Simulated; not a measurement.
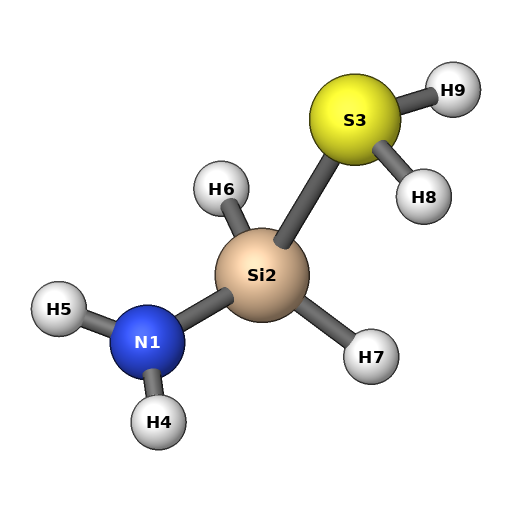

The questions are on Mulliken charges. The species has charge +1 and is a spin singlet. Computed geometry: PBE0-D4/def2-TZVP optimisation. No frequency run is at hand to confirm it as a minimum. Method: RKS PBE0-D4/def2-TZVP.

**Which atom carries the highest charge (most positive or least negative)?**

Si2 (0.32 e).

**And the lowest?**

N1 (−0.57 e).

Give the Mulliken charges atom by atom.

| atom | value (e) |
| --- | --- |
| N1 | −0.57 |
| Si2 | 0.32 |
| S3 | −0.02 |
| H4 | 0.29 |
| H5 | 0.29 |
| H6 | 0.09 |
| H7 | 0.09 |
| H8 | 0.25 |
| H9 | 0.25 |

Mulliken values depend strongly on the basis set and can even reverse the polarity of a bond.

Timing: the PBE0-D4/def2-TZVP relaxation behind this (9 atoms in its input) took 35 s (wall time) on 2 threads of Arm Neoverse V1. The host was shared with other jobs. The program was a development build.
